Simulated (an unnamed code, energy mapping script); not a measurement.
# Spin model of VN in the zinc-blende structure from collinear orders, part 2 of 3

How strongly do the moments of VN in the zinc-blende structure couple under PBE+U with a computed U? The plan is to run several orders and fit a Heisenberg model.

PBE with U on V d by linear response, ortho-atomic projectors; plane waves, U on orthogonalised atomic orbitals unless named otherwise, collinear spin, no spin–orbit coupling.

So far. Step 4 (Parallel start in cell A (4 atoms)): The run ends ferromagnetic.

## 5. Order 2: compensated +−, cell A of 4 atoms

Level of this step: PBE with U = 5.66 eV on V d, ortho-atomic projectors (unnamed code).

This order reverses 6 of the 12 neighbours at 3.25 Å, 6 of the 6 neighbours at 4.59 Å and 12 of the 24 neighbours at 5.62 Å, counted for an average magnetic atom.

The input, input.yaml:

```yaml
crystal:
  lattice:
    - [0.0, -2.296510482, -2.296510482]
    - [-2.296510482, 0.0, -2.296510482]
    - [2.296510482, 2.296510482, -4.593020964]
  atoms:
    - { symbol: V, position: [0.5, 0.5, 0.5], spin: 2.0 }
    - { symbol: V, position: [0.0, 0.0, 0.0], spin: -2.0 }
    - { symbol: "N", position: [0.125, 0.125, 0.625] }
    - { symbol: "N", position: [0.625, 0.625, 0.125] }
magnetization:
  spin_polarized: true
kpoints:
  mp_grid: { grid: [9, 9, 9] }
hamiltonian:
  xc: pbe
  hubbard:
    sites:
      - { species: V, l: d, u_eff: 5.66 }
      - { site: 0, l: d, u_eff: 5.66, starting_ns: [{ spin: up, occupation_matrix: v1_major }, { spin: down, occupation_matrix: v1_minor }] }
      - { site: 1, l: d, u_eff: 5.66, starting_ns: [{ spin: up, occupation_matrix: v1_minor }, { spin: down, occupation_matrix: v1_major }] }
    projectors: ortho-atomic
    occupation_matrices:
      v1_major:
        matrix:
          - [0.952, 0.0, 0.0, 0.0, 0.0]
          - [0.0, 0.325, 0.0, 0.0, 0.0]
          - [0.0, 0.0, 0.325, 0.0, 0.0]
          - [0.0, 0.0, 0.0, 0.952, 0.0]
          - [0.0, 0.0, 0.0, 0.0, 0.325]
      v1_minor:
        matrix:
          - [0.062, 0.0, 0.0, 0.0, 0.0]
          - [0.0, 0.152, 0.0, 0.0, 0.0]
          - [0.0, 0.0, 0.152, 0.0, 0.0]
          - [0.0, 0.0, 0.0, 0.062, 0.0]
          - [0.0, 0.0, 0.0, 0.0, 0.152]
scf:
  occupations: { method: fermi_dirac, width: 0.05 }
output:
  eigenvalues: true
```

The run is started by

```
$ dft run input.yaml --threads 4 --pin off --max-ram 8192MiB --backend cpu --events-out ev --progress --plain --runs-dir out
```

Numbers of over 12 decimals in the logs are rounded to 6 here.

Log:

```text
[...]
Crystal: 4 atoms, lattice volume = 48.447 Å³
Basis set: ecut = 420 eV, 935 PW (Γ)
Bands: 24, of which v1, the nominal top of the filled ones, is band 18 counted from 1 (17 counted from 0)
Symmetry: 6 space group operations
[...]
k-points: 85 of 729 (time reversal used)
[...]
Starting moments: Σ|m| = 4 μB on 2 of 4 sites
[...]
SCF iter   1: F=—  HF=-6587.312555 eV  |F-HF|=—  |Δ(HF+E_count)|=         —  Δρ=6.43e-2 (↑6.43e-2 ↓6.43e-2)  dr2=6.29e0  dr2_m=5.19e-1  M=0.000 μB ∫|m|=4.307 μB  β_m=1.00  ethr=3.10e-3  ⟨swp⟩=3.3  Hψ=7252  notcnv=0
[...]
SCF iter  21: F=-6586.926253 eV  HF=-6586.926253 eV  |F-HF|=3.08e-9  |Δ(HF+E_count)|=   5.43e-8  Δρ=3.01e-6 (↑3.01e-6 ↓3.01e-6)  dr2=2.30e-9  dr2_m=3.05e-9  M=0.000 μB ∫|m|=4.236 μB  ethr=2.78e-10  ⟨swp⟩=6.0  Hψ=7279  notcnv=0
SCF 1 converged in 21 iterations: F = -6586.926253 eV  dr2 = 2.30e-9
[...]
SCF converged after 21 iterations
Magnetization: 0.0000 μB (18.0000 up, 18.0000 down)
Absolute magnetization: 4.2358 μB (∫|ρ↑−ρ↓|, with the PAW one-centre terms)
[...]
Per-site moments (μB) at R_I (Å): [(1.544850, 0.820395), (-1.544850, 0.820395), (-0.074550, 0.820395), (0.074550, 0.820395)]
Free energy (F): -6586.926253 eV
[...]
Internal energy: -6586.926252 eV  (E = F + TS)
E sigma→0 (E₀):  -6586.926253 eV
Entropy (-TS):   -0.000002 eV (-0.000 meV/atom)
Fermi energy:    11.659247 eV
[...]
--- Specified on-site occupations, and those of the state reported ---
  electrons in the specified blocks: 6.9180 specified, 6.7836 found
[...]
--- Band table (eV; the first three rows and the last of 170) ---
  k-point 0 ↑: bands = [... 14 lower, 8.4452, 8.4452, 10.0953, 10.0953, 14.2938, 14.4152, 16.1005, 16.1005, ... 2 higher]
  k-point 1 ↑: bands = [... 14 lower, 8.4699, 8.4699, 10.0566, 10.0566, 14.4094, 14.5382, 16.0356, 16.0356, ... 2 higher]
  k-point 2 ↑: bands = [... 14 lower, 8.5395, 8.5395, 9.9534, 9.9534, 14.6871, 14.9193, 15.9104, 15.9104, ... 2 higher]
  k-point 84 ↓: bands = [... 14 lower, 8.9409, 9.1122, 10.7691, 11.0119, 12.6721, 13.1547, 14.9463, 14.9656, ... 2 higher]
Occupation matrices written to <dir>
```

The job ended after 4.5 s (4 threads of Arm Neoverse V2, shared host; peak memory 0.49 GiB; 17 s of CPU time).

Spin moment in the sphere by atom:

```tsv
atom	spin moment in the sphere (μB)
V1	1.54
V2	-1.54
N3	-0.07
N4	0.07
```

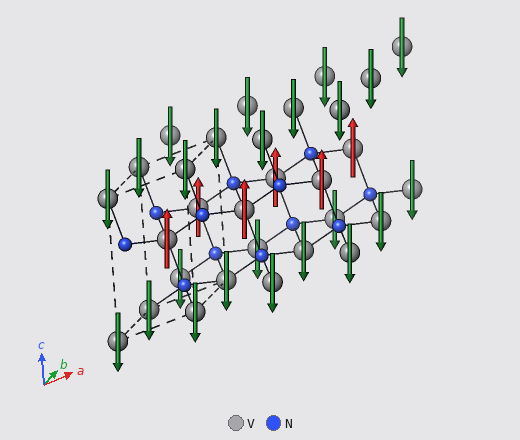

Spin moment in the sphere as arrows, the longest 1.54 μB. Up and down stand for the sign. Arrows give size and sign along the axis of quantisation, drawn up and down the page. The two directions have two colours. Bonds to atoms that aren't drawn are left out. 3×2×1 cells are drawn. Some periodic images of atoms are drawn too.

The run ends antiferromagnetic, 113.37 meV a magnetic atom above the parallel order of its cell.

## 6. Order 3: parallel, cell B of 4 atoms

A new cell needs its own zero of energy.

This run holds the same structure in another cell (c 5.625 → 4.593 Å, α 73.2 → 90.0°, β 73.2 → 90.0°, γ 60.0 → 90.0°).

The input, input.yaml:

```yaml
crystal:
  lattice:
    - [0.0, -2.296510482, -2.296510482]
    - [0.0, 2.296510482, -2.296510482]
    - [4.593020964, 0.0, 0.0]
  atoms:
    - { symbol: V, position: [0.5, 0.5, 0.5], spin: 2.0 }
    - { symbol: V, position: [0.0, 0.0, 0.0], spin: 2.0 }
    - { symbol: "N", position: [0.0, 0.5, 0.75] }
    - { symbol: "N", position: [0.5, 0.0, 0.25] }
magnetization:
  spin_polarized: true
kpoints:
  mp_grid: { grid: [8, 8, 6] }
hamiltonian:
  xc: pbe
  hubbard:
    sites:
      - { species: V, l: d, u_eff: 5.66 }
      - { site: 0, l: d, u_eff: 5.66, starting_ns: [{ spin: up, occupation_matrix: v1_major }, { spin: down, occupation_matrix: v1_minor }] }
      - { site: 1, l: d, u_eff: 5.66, starting_ns: [{ spin: up, occupation_matrix: v1_major }, { spin: down, occupation_matrix: v1_minor }] }
    projectors: ortho-atomic
    occupation_matrices:
      v1_major:
        matrix:
          - [0.952, 0.0, 0.0, 0.0, 0.0]
          - [0.0, 0.325, 0.0, 0.0, 0.0]
          - [0.0, 0.0, 0.325, 0.0, 0.0]
          - [0.0, 0.0, 0.0, 0.952, 0.0]
          - [0.0, 0.0, 0.0, 0.0, 0.325]
      v1_minor:
        matrix:
          - [0.062, 0.0, 0.0, 0.0, 0.0]
          - [0.0, 0.152, 0.0, 0.0, 0.0]
          - [0.0, 0.0, 0.152, 0.0, 0.0]
          - [0.0, 0.0, 0.0, 0.062, 0.0]
          - [0.0, 0.0, 0.0, 0.0, 0.152]
scf:
  occupations: { method: fermi_dirac, width: 0.05 }
output:
  eigenvalues: true
```

Log:

```text
[...]
Crystal: 4 atoms, lattice volume = 48.447 Å³
Basis set: ecut = 420 eV, 927 PW (Γ)
Bands: 24, of which v1, the nominal top of the filled ones, is band 18 counted from 1 (17 counted from 0)
Symmetry: 16 space group operations
[...]
k-points: 60 of 384 (time reversal used)
[...]
Starting moments: Σ|m| = 4 μB on 2 of 4 sites
[...]
k-point 0 ↑: bands = [... 14 lower, 8.8206, 8.8225, 9.3127, 9.3127, 9.4510, 11.2799, 11.6910, 14.0234, ... 2 higher]
  k-point 1 ↑: bands = [... 14 lower, 8.8608, 8.8921, 9.1811, 9.1811, 9.4066, 10.3228, 12.9053, 14.4519, ... 2 higher]
  k-point 2 ↑: bands = [... 14 lower, 8.8720, 8.8720, 8.9681, 8.9720, 9.2870, 9.5469, 14.3768, 15.2057, ... 2 higher]
  k-point 59 ↓: bands = [... 14 lower, 9.1881, 9.1881, 13.3136, 13.3136, 15.4254, 15.4254, 16.6404, 16.6404, ... 2 higher]
Occupation matrices written to <dir>
[key lines of the parts left out:]
SCF converged after 15 iterations
Magnetization: 4.0000 μB (20.0000 up, 16.0000 down)
Free energy (F): -6587.151922 eV
Fermi energy:    11.355278 eV
```

Run time: 5 s. Hardware: 4 threads; peak memory 0.45 GiB.

The run ends ferromagnetic. For each magnetic atom its energy differs from the parallel run of the first cell by 1.34 meV, an error that one common reference would have brought in.

## 7. Compensated +− start in cell B (4 atoms)

This order reverses 8 of the 12 neighbours at 3.25 Å, 0 of the 6 neighbours at 4.59 Å and 16 of the 24 neighbours at 5.62 Å, counted for an average magnetic atom.

input.yaml, as its differences from that of step 6:

```diff
@@ -7,3 +7,3 @@
     - { symbol: V, position: [0.5, 0.5, 0.5], spin: 2.0 }
-    - { symbol: V, position: [0.0, 0.0, 0.0], spin: 2.0 }
+    - { symbol: V, position: [0.0, 0.0, 0.0], spin: -2.0 }
     - { symbol: "N", position: [0.0, 0.5, 0.75] }
@@ -20,3 +20,3 @@
       - { site: 0, l: d, u_eff: 5.66, starting_ns: [{ spin: up, occupation_matrix: v1_major }, { spin: down, occupation_matrix: v1_minor }] }
-      - { site: 1, l: d, u_eff: 5.66, starting_ns: [{ spin: up, occupation_matrix: v1_major }, { spin: down, occupation_matrix: v1_minor }] }
+      - { site: 1, l: d, u_eff: 5.66, starting_ns: [{ spin: up, occupation_matrix: v1_minor }, { spin: down, occupation_matrix: v1_major }] }
     projectors: ortho-atomic
```

Log:

```text
[...]
Crystal: 4 atoms, lattice volume = 48.447 Å³
Basis set: ecut = 420 eV, 927 PW (Γ)
Bands: 24, of which v1, the nominal top of the filled ones, is band 18 counted from 1 (17 counted from 0)
Symmetry: 8 space group operations
[...]
k-points: 60 of 384 (time reversal used)
[...]
Starting moments: Σ|m| = 4 μB on 2 of 4 sites
[...]
k-point 1 ↑: bands = [... 14 lower, 8.8897, 9.3994, 9.3994, 10.0905, 12.8105, 14.7806, 15.5278, 15.5278, ... 2 higher]
  k-point 2 ↑: bands = [... 14 lower, 8.8930, 9.1841, 9.1841, 9.5955, 13.6708, 15.8662, 16.0031, 16.0031, ... 2 higher]
  k-point 59 ↓: bands = [... 14 lower, 9.3354, 9.3354, 10.4085, 11.6325, 12.2265, 12.2265, 14.0645, 15.6277, ... 2 higher]
Occupation matrices written to <dir>
[key lines of the parts left out:]
SCF converged after 19 iterations
Magnetization: 0.0000 μB (18.0000 up, 18.0000 down)
Free energy (F): -6586.852041 eV
Fermi energy:    11.855800 eV
```

Elapsed: 3.3 s, on 4 threads; peak memory 0.44 GiB.

The run ends antiferromagnetic, 149.15 meV a magnetic atom above the parallel order of its cell.

## 8. Order 5: parallel, cell C of 6 atoms

A new cell needs its own zero of energy.

The input, input.yaml:

```yaml
crystal:
  lattice:
    - [0.0, 2.296510482, 2.296510482]
    - [0.0, 2.296510482, -2.296510482]
    - [-6.889531446, -2.296510482, 0.0]
  atoms:
    - { symbol: V, position: [0.0, 0.0, 0.0], spin: 2.0 }
    - { symbol: V, position: [0.333333333, 0.333333333, 0.666666667], spin: 2.0 }
    - { symbol: V, position: [0.666666667, 0.666666667, 0.333333333], spin: 2.0 }
    - { symbol: "N", position: [0.416666667, 0.916666667, 0.833333333] }
    - { symbol: "N", position: [0.75, 0.25, 0.5] }
    - { symbol: "N", position: [0.083333333, 0.583333333, 0.166666667] }
magnetization:
  spin_polarized: true
kpoints:
  mp_grid: { grid: [8, 8, 8] }
hamiltonian:
  xc: pbe
  hubbard:
    sites:
      - { species: V, l: d, u_eff: 5.66 }
      - { site: 0, l: d, u_eff: 5.66, starting_ns: [{ spin: up, occupation_matrix: v1_major }, { spin: down, occupation_matrix: v1_minor }] }
      - { site: 1, l: d, u_eff: 5.66, starting_ns: [{ spin: up, occupation_matrix: v1_major }, { spin: down, occupation_matrix: v1_minor }] }
      - { site: 2, l: d, u_eff: 5.66, starting_ns: [{ spin: up, occupation_matrix: v1_major }, { spin: down, occupation_matrix: v1_minor }] }
    projectors: ortho-atomic
    occupation_matrices:
      v1_major:
        matrix:
          - [0.952, 0.0, 0.0, 0.0, 0.0]
          - [0.0, 0.325, 0.0, 0.0, 0.0]
          - [0.0, 0.0, 0.325, 0.0, 0.0]
          - [0.0, 0.0, 0.0, 0.952, 0.0]
          - [0.0, 0.0, 0.0, 0.0, 0.325]
      v1_minor:
        matrix:
          - [0.062, 0.0, 0.0, 0.0, 0.0]
          - [0.0, 0.152, 0.0, 0.0, 0.0]
          - [0.0, 0.0, 0.152, 0.0, 0.0]
          - [0.0, 0.0, 0.0, 0.062, 0.0]
          - [0.0, 0.0, 0.0, 0.0, 0.152]
scf:
  occupations: { method: fermi_dirac, width: 0.05 }
output:
  eigenvalues: true
```

Log:

```text
[...]
Crystal: 6 atoms, lattice volume = 72.670 Å³
Basis set: ecut = 420 eV, 1403 PW (Γ)
Bands: 36, of which v1, the nominal top of the filled ones, is band 27 counted from 1 (26 counted from 0)
Symmetry: 24 space group operations
[...]
k-points: 59 of 512 (time reversal used)
[...]
Starting moments: Σ|m| = 6 μB on 3 of 6 sites
[...]
k-point 0 ↑: bands = [... 23 lower, 8.8757, 8.8757, 8.8757, 9.2829, 9.2829, 9.5502, 9.5502, 14.0275, ... 5 higher]
  k-point 1 ↑: bands = [... 23 lower, 8.8406, 9.0425, 9.0425, 9.2054, 9.2989, 9.3503, 9.8931, 13.6514, ... 5 higher]
  k-point 2 ↑: bands = [... 23 lower, 8.8871, 9.1234, 9.1295, 9.1843, 9.1843, 9.4025, 10.3290, 12.9115, ... 5 higher]
  k-point 58 ↓: bands = [... 23 lower, 9.3073, 13.1864, 13.1864, 13.3091, 15.4212, 16.0096, 16.0096, 16.5343, ... 5 higher]
Occupation matrices written to <dir>
[key lines of the parts left out:]
SCF converged after 13 iterations
Magnetization: 6.0000 μB (30.0000 up, 24.0000 down)
Free energy (F): -9880.729362 eV
Fermi energy:    11.364607 eV
```

It took 8.6 s on 4 threads; peak memory 0.53 GiB; 33 s of CPU time.

The run ends ferromagnetic. For each magnetic atom its energy differs from the parallel run of the first cell by 0.77 meV, an error that one common reference would have brought in.

## 9. Order 6: uncompensated ++−, cell C of 6 atoms

This order reverses 5.33 of the 12 neighbours at 3.25 Å, 1.33 of the 6 neighbours at 4.59 Å and 16 of the 24 neighbours at 5.62 Å, counted for an average magnetic atom.

input.yaml, as its differences from that of step 8:

```diff
@@ -8,3 +8,3 @@
     - { symbol: V, position: [0.333333333, 0.333333333, 0.666666667], spin: 2.0 }
-    - { symbol: V, position: [0.666666667, 0.666666667, 0.333333333], spin: 2.0 }
+    - { symbol: V, position: [0.666666667, 0.666666667, 0.333333333], spin: -2.0 }
     - { symbol: "N", position: [0.416666667, 0.916666667, 0.833333333] }
@@ -23,3 +23,3 @@
       - { site: 1, l: d, u_eff: 5.66, starting_ns: [{ spin: up, occupation_matrix: v1_major }, { spin: down, occupation_matrix: v1_minor }] }
-      - { site: 2, l: d, u_eff: 5.66, starting_ns: [{ spin: up, occupation_matrix: v1_major }, { spin: down, occupation_matrix: v1_minor }] }
+      - { site: 2, l: d, u_eff: 5.66, starting_ns: [{ spin: up, occupation_matrix: v1_minor }, { spin: down, occupation_matrix: v1_major }] }
     projectors: ortho-atomic
```

Log:

```text
[...]
Crystal: 6 atoms, lattice volume = 72.670 Å³
Basis set: ecut = 420 eV, 1403 PW (Γ)
Bands: 36, of which v1, the nominal top of the filled ones, is band 27 counted from 1 (26 counted from 0)
Symmetry: 8 space group operations
[...]
k-points: 59 of 512 (time reversal used)
[...]
Starting moments: Σ|m| = 6 μB on 3 of 6 sites
[...]
k-point 1 ↑: bands = [... 23 lower, 9.1090, 9.1766, 9.2684, 9.2684, 9.9861, 13.1323, 14.3630, 15.1007, ... 5 higher]
  k-point 2 ↑: bands = [... 23 lower, 9.1078, 9.1299, 9.3655, 9.3655, 10.2786, 12.6903, 14.6846, 15.1538, ... 5 higher]
  k-point 58 ↓: bands = [... 23 lower, 9.4375, 10.3108, 11.5186, 12.2632, 12.3534, 12.8403, 14.3809, 15.7182, ... 5 higher]
Occupation matrices written to <dir>
[key lines of the parts left out:]
SCF converged after 20 iterations
Magnetization: 2.0016 μB (28.0008 up, 25.9992 down)
Free energy (F): -9880.408424 eV
Fermi energy:    11.665517 eV
```

It took 12 s on 4 threads; peak memory 0.55 GiB.

The run ends ferrimagnetic, 106.43 meV a magnetic atom above the parallel order of its cell.

## 10. Run 7 (parallel; cell D, 6 atoms)

A new cell needs its own zero of energy.

This run holds the same structure in another cell (b 3.248 → 4.593 Å, c 7.262 → 5.625 Å, α 102.9 → 114.1°, β 102.9 → 106.8°).

The input, input.yaml:

```yaml
crystal:
  lattice:
    - [0.0, -2.296510482, -2.296510482]
    - [-4.593020964, 0.0, 0.0]
    - [2.296510482, 4.593020964, -2.296510482]
  atoms:
    - { symbol: V, position: [0.666666667, 0.666666667, 0.333333333], spin: 2.0 }
    - { symbol: V, position: [0.333333333, 0.333333333, 0.666666667], spin: 2.0 }
    - { symbol: V, position: [0.0, 0.0, 0.0], spin: 2.0 }
    - { symbol: "N", position: [0.166666667, 0.416666667, 0.333333333] }
    - { symbol: "N", position: [0.833333333, 0.083333333, 0.666666667] }
    - { symbol: "N", position: [0.5, 0.75, 0.0] }
magnetization:
  spin_polarized: true
kpoints:
  mp_grid: { grid: [8, 8, 8] }
hamiltonian:
  xc: pbe
  hubbard:
    sites:
      - { species: V, l: d, u_eff: 5.66 }
      - { site: 0, l: d, u_eff: 5.66, starting_ns: [{ spin: up, occupation_matrix: v1_major }, { spin: down, occupation_matrix: v1_minor }] }
      - { site: 1, l: d, u_eff: 5.66, starting_ns: [{ spin: up, occupation_matrix: v1_major }, { spin: down, occupation_matrix: v1_minor }] }
      - { site: 2, l: d, u_eff: 5.66, starting_ns: [{ spin: up, occupation_matrix: v1_major }, { spin: down, occupation_matrix: v1_minor }] }
    projectors: ortho-atomic
    occupation_matrices:
      v1_major:
        matrix:
          - [0.952, 0.0, 0.0, 0.0, 0.0]
          - [0.0, 0.325, 0.0, 0.0, 0.0]
          - [0.0, 0.0, 0.325, 0.0, 0.0]
          - [0.0, 0.0, 0.0, 0.952, 0.0]
          - [0.0, 0.0, 0.0, 0.0, 0.325]
      v1_minor:
        matrix:
          - [0.062, 0.0, 0.0, 0.0, 0.0]
          - [0.0, 0.152, 0.0, 0.0, 0.0]
          - [0.0, 0.0, 0.152, 0.0, 0.0]
          - [0.0, 0.0, 0.0, 0.062, 0.0]
          - [0.0, 0.0, 0.0, 0.0, 0.152]
scf:
  occupations: { method: fermi_dirac, width: 0.05 }
output:
  eigenvalues: true
```

Log:

```text
[...]
Crystal: 6 atoms, lattice volume = 72.670 Å³
Basis set: ecut = 420 eV, 1391 PW (Γ)
Bands: 36, of which v1, the nominal top of the filled ones, is band 27 counted from 1 (26 counted from 0)
Symmetry: 12 space group operations
[...]
k-points: 95 of 512 (time reversal used)
[...]
Starting moments: Σ|m| = 6 μB on 3 of 6 sites
[...]
k-point 1 ↑: bands = [... 23 lower, 8.5758, 8.8445, 8.8622, 10.2959, 10.3958, 10.9135, 11.1040, 11.9493, ... 5 higher]
  k-point 2 ↑: bands = [... 23 lower, 8.9550, 8.9849, 9.0020, 10.0608, 10.1901, 10.5581, 11.1778, 11.7427, ... 5 higher]
  k-point 94 ↓: bands = [... 23 lower, 9.1958, 13.3059, 14.8376, 14.8376, 15.4232, 16.2230, 16.2230, 16.4836, ... 5 higher]
Occupation matrices written to <dir>
[key lines of the parts left out:]
SCF converged after 13 iterations
Magnetization: 6.0000 μB (30.0000 up, 24.0000 down)
Free energy (F): -9880.730138 eV
Fermi energy:    11.377819 eV
```

Wall time 16 s (4 threads); peak memory 0.67 GiB.

The run ends ferromagnetic. For each magnetic atom its energy differs from the parallel run of the first cell by 0.36 meV, an error that one common reference would have brought in.

## 11. Order 8: uncompensated ++−, cell D of 6 atoms

This order reverses 6.67 of the 12 neighbours at 3.25 Å, 2.67 of the 6 neighbours at 4.59 Å and 8 of the 24 neighbours at 5.62 Å, counted for an average magnetic atom.

input.yaml, as its differences from that of step 10:

```diff
@@ -8,3 +8,3 @@
     - { symbol: V, position: [0.333333333, 0.333333333, 0.666666667], spin: 2.0 }
-    - { symbol: V, position: [0.0, 0.0, 0.0], spin: 2.0 }
+    - { symbol: V, position: [0.0, 0.0, 0.0], spin: -2.0 }
     - { symbol: "N", position: [0.166666667, 0.416666667, 0.333333333] }
@@ -23,3 +23,3 @@
       - { site: 1, l: d, u_eff: 5.66, starting_ns: [{ spin: up, occupation_matrix: v1_major }, { spin: down, occupation_matrix: v1_minor }] }
-      - { site: 2, l: d, u_eff: 5.66, starting_ns: [{ spin: up, occupation_matrix: v1_major }, { spin: down, occupation_matrix: v1_minor }] }
+      - { site: 2, l: d, u_eff: 5.66, starting_ns: [{ spin: up, occupation_matrix: v1_minor }, { spin: down, occupation_matrix: v1_major }] }
     projectors: ortho-atomic
```

Log:

```text
[...]
Crystal: 6 atoms, lattice volume = 72.670 Å³
Basis set: ecut = 420 eV, 1391 PW (Γ)
Bands: 36, of which v1, the nominal top of the filled ones, is band 27 counted from 1 (26 counted from 0)
Symmetry: 4 space group operations
[...]
k-points: 95 of 512 (time reversal used)
[...]
Starting moments: Σ|m| = 6 μB on 3 of 6 sites
[...]
k-point 1 ↑: bands = [... 23 lower, 8.6763, 9.7818, 9.9370, 10.5809, 11.2461, 12.2709, 13.1858, 14.4750, ... 5 higher]
  k-point 2 ↑: bands = [... 23 lower, 9.0779, 9.6858, 9.8265, 10.3416, 11.1846, 12.0541, 13.8995, 14.8609, ... 5 higher]
  k-point 94 ↓: bands = [... 23 lower, 9.3242, 10.5676, 11.1507, 12.5447, 13.8936, 14.2354, 14.9600, 15.6854, ... 5 higher]
Occupation matrices written to <dir>
[key lines of the parts left out:]
SCF converged after 24 iterations
Magnetization: 2.0000 μB (28.0000 up, 26.0000 down)
Free energy (F): -9880.353738 eV
Fermi energy:    11.617147 eV
```

The job ended after 25 s (4 threads; peak memory 0.69 GiB).

The run ends ferrimagnetic, 124.90 meV a magnetic atom above the parallel order of its cell.

[end of part 2 of 3]

[Logs and program files are shortened in this print: banners, set-up blocks, solver, clock and traceback lines can be left out without a mark of their own.]

[Logs are printed without paths, hosts, clocks, repeated set-up lines and the standing remarks that a program may print on its own settings, such as how far it seeks lower states.]

[Hosts, paths, dates, database ids (printed as entryN), source tags and the programs' standing remarks are cut or masked in the printed files.]

[Where a cell is said to come from a database of computed structures, the database is the Materials Project.]
